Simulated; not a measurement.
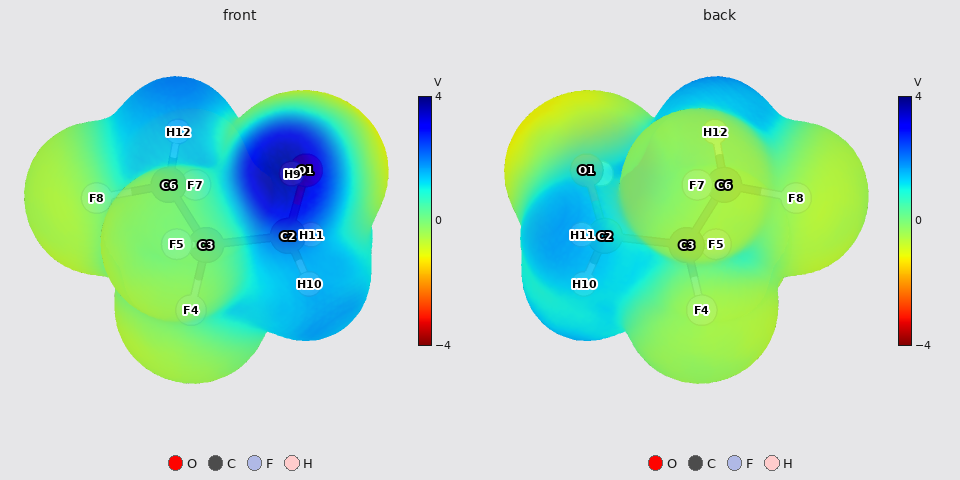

C₃H₄F₄O (SMILES OCC(F)(F)C(F)F). The molecular electrostatic potential painted on the density surface at 0.004 e/bohr³, seen from the front and from behind; the colour scale runs from red (negative) to blue (positive).

Geometry: PBE0-D4/def2-TZVP.

Computed with RKS PBE0-D4/def2-TZVPP.

Input file:

```
crystal:
  periodic: [false, false, false]
  atoms:
    - {symbol: O, position_ang: [0.219775, 1.743393, -0.682621]}
    - {symbol: C, position_ang: [0.950085, 0.567733, -0.464877]}
    - {symbol: C, position_ang: [0.229889, -0.361342, 0.491361]}
    - {symbol: F, position_ang: [0.993913, -1.447053, 0.725651]}
    - {symbol: F, position_ang: [0.046895, 0.281305, 1.678675]}
    - {symbol: C, position_ang: [-1.151019, -0.804376, 0.004653]}
    - {symbol: F, position_ang: [-1.007236, -1.468263, -1.162841]}
    - {symbol: F, position_ang: [-1.703845, -1.639126, 0.902309]}
    - {symbol: H, position_ang: [0.219151, 2.256348, 0.130705]}
    - {symbol: H, position_ang: [1.947371, 0.752838, -0.047815]}
    - {symbol: H, position_ang: [1.064209, 0.064335, -1.425403]}
    - {symbol: H, position_ang: [-1.809189, 0.054207, -0.149808]}
basis:
  gaussian: {orbitals: def2-TZVPP}
hamiltonian: {xc: pbe0, dispersion: d4}
output: {orbitals: {seedname: orbitals}}
```

Run with:

```sh
dft run in.yaml --threads 2 --pin off --events-out ev --progress --plain --max-ram 22528MiB --backend cuda --devices 0, --max-vram 18GiB
```

> Describe the electrostatic potential map.

The most negative region (about −1.2 V) lies over O1, the most positive (about +3.6 V) over H9. O1 is a likely acceptor of a hydrogen bond.

Timing: the PBE0-D4/def2-TZVPP single point behind this (12 atoms in its input) took 3.3 s (wall time) on one NVIDIA H100 GPU, with 2 threads of AMD EPYC 7R13. The host and GPU were shared with other jobs. The program was a development build.
